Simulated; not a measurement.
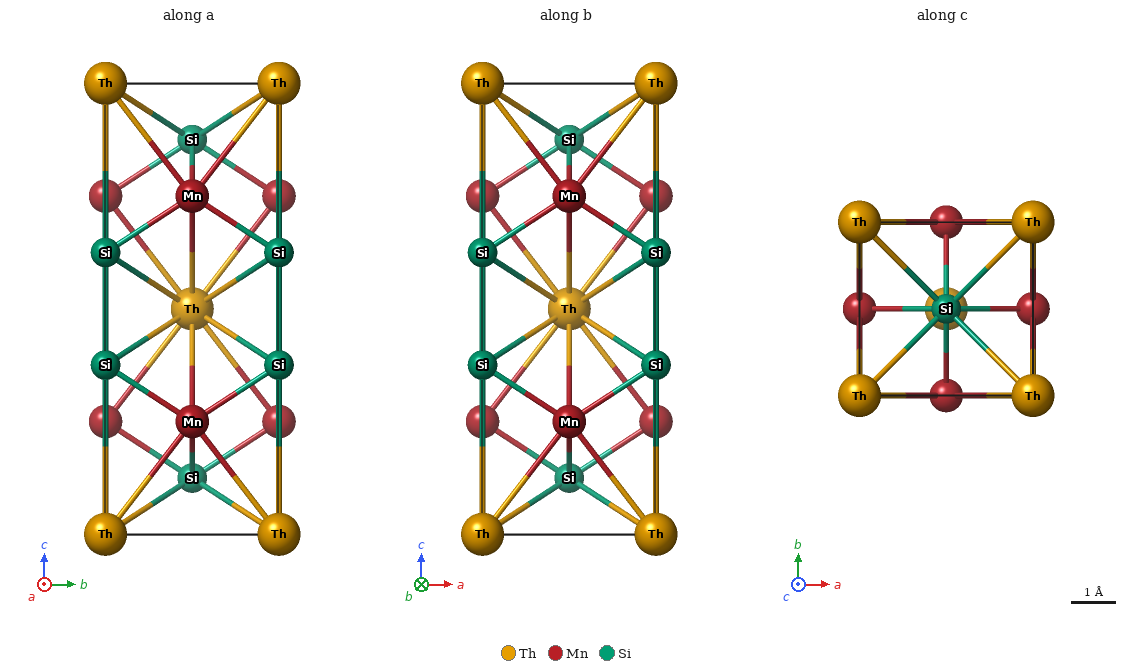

View along the a axis, along the b axis and along the c axis, drawn as a ball-and-stick model. The wireframe shows the conventional unit cell.

Cell parameters: a = 3.95 Å, b = 3.95 Å, c = 10.27 Å, α = 90.00°, β = 90.00°, γ = 90.00°.

The composition is ThMn₂Si₂.

What kind of lattice is this?

Body-centred tetragonal.

Name the space group.

I4/mmm (No. 139), with Th on 2a, Mn on 4d and Si on 4e.

Which textbook structure type do you recognise?

ThCr₂Si₂ type.

The cell started as a structure type known for this compound. The geometry comes from a coarse first relaxation with the program, DFT PBEsol, scalar-relativistic, plane waves, PAW.

A run of the PBEsol fixed-volume relaxation behind this (5 atoms in its input) needed 16 s of wall time on 4 threads of Arm Neoverse V1, with a peak memory of 0.54 GiB. The host was shared with other jobs. The program was a development build.
